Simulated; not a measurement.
C3H9InO2

The calculation's input:

```
crystal:
  periodic: [false, false, false]
  atoms:
    - symbol: C
      position_ang: [-1.211875, 0.707499, 1.032108]
    - symbol: C
      position_ang: [0.125999, 0.598528, 0.313010]
    - symbol: C
      position_ang: [0.185544, 1.443424, -0.953344]
    - symbol: In
      position_ang: [0.643269, -1.483658, -0.096953]
    - symbol: O
      position_ang: [2.060946, -2.146309, -1.344330]
    - symbol: O
      position_ang: [-0.222779, -3.087811, 0.729838]
    - symbol: H
      position_ang: [-2.047256, 0.355140, 0.404927]
    - symbol: H
      position_ang: [-1.234933, 0.129273, 1.969122]
    - symbol: H
      position_ang: [-1.430574, 1.759231, 1.292757]
    - symbol: H
      position_ang: [0.929278, 0.922916, 0.997585]
    - symbol: H
      position_ang: [-0.008555, 2.506934, -0.722699]
    - symbol: H
      position_ang: [1.167694, 1.392087, -1.448907]
    - symbol: H
      position_ang: [-0.572967, 1.134496, -1.691294]
    - symbol: H
      position_ang: [2.526370, -1.430559, -1.790484]
    - symbol: H
      position_ang: [-0.931863, -2.851791, 1.337766]
basis:
  gaussian: {orbitals: def2-SVPD}
hamiltonian: {xc: {name: PBE0}}
output: {forces: true, orbitals: {seedname: orbitals}}
```

Launched as:

```sh
dft run input.yaml --threads 2 --pin off --max-ram 6090MiB --events-out events.jsonl --progress --plain --runs-dir runs
```

Geometry: PBE0-D4/def2-SVP; core potentials replace the inner electrons of In.

All numbers below come from isolated molecule in a Gaussian basis; Kohn-Sham density functional theory, functional PBE0.

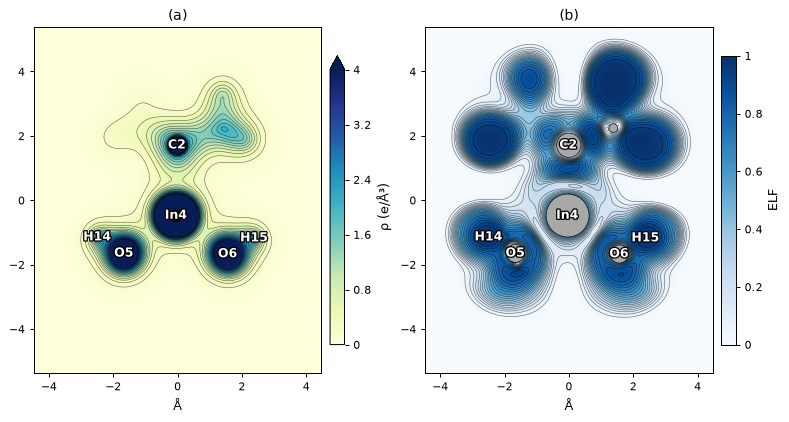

Figure 1. (a) electron density; (b) electron localisation function on the plane of atoms C2, In4 and O5. Grey discs cover the atomic cores in the ELF map.

### What does the map show?

- The plane passes through C, In, O and H nuclei.
- In–O (2.00 Å): the density is about 0.69 e/Å³ at the midpoint; the ELF peaks at about 0.85 in the valence shell of O, 0.6 Å from its nucleus, and drops to about 0.10 between the two atoms.
- C–In (2.18 Å): ρ is about 0.64 e/Å³ halfway; the ELF peaks at about 0.90 in the valence shell of C, 0.7 Å from its nucleus, and drops to about 0.20 between the two atoms.
- O–H (0.96 Å): the density is about 3.7 e/Å³ at the midpoint; the ELF climbs to about 1 towards the hydrogen, as it does in any bond to H: a covalent bond by its length.
- The ELF also peaks beside O5 and O6, away from the bonds: lone-pair regions.

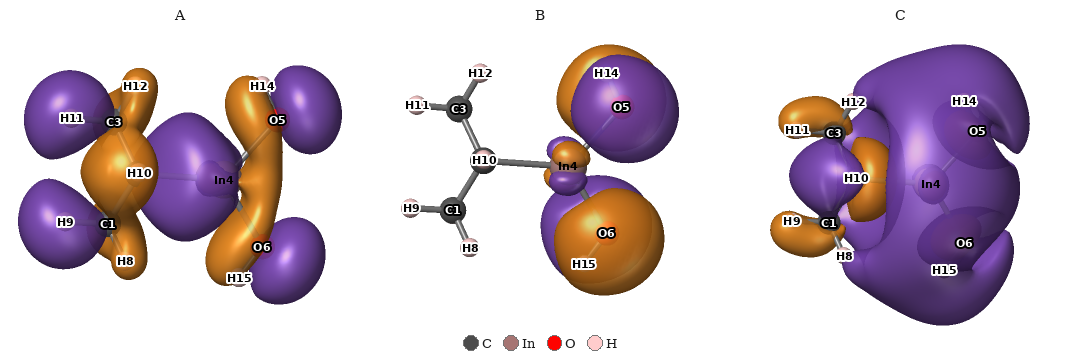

Figure 2. Three frontier orbitals at ±0.04 Å⁻³ᐟ² (orange and purple are the two phases), in no order.

### Order the three orbitals by energy and name them.

B is the HOMO−1 (−8.10 eV). Its weight (Hirshfeld) is mainly on O6 (about 45 %), O5 (about 40 %) and In4 (about 5 %); largely a combination of lone pairs on O6 and O5. A is the HOMO (−7.43 eV). By Hirshfeld shares it lies mainly on C2 (about 25 %), In4 (about 20 %), O6 (about 15 %) and O5 (about 15 %). C is the LUMO (−1.27 eV). By Hirshfeld shares it lies mainly on In4 (about 45 %), C2 (about 15 %), O5 (about 10 %) and O6 (about 10 %).

### What is the HOMO–LUMO gap?

6.16 eV between the orbital energies.

The run behind this (15 atoms in its input) needed 13 s of wall time on 2 threads of Arm Neoverse V2. The host was shared, so the time is rough. The program was a development build.
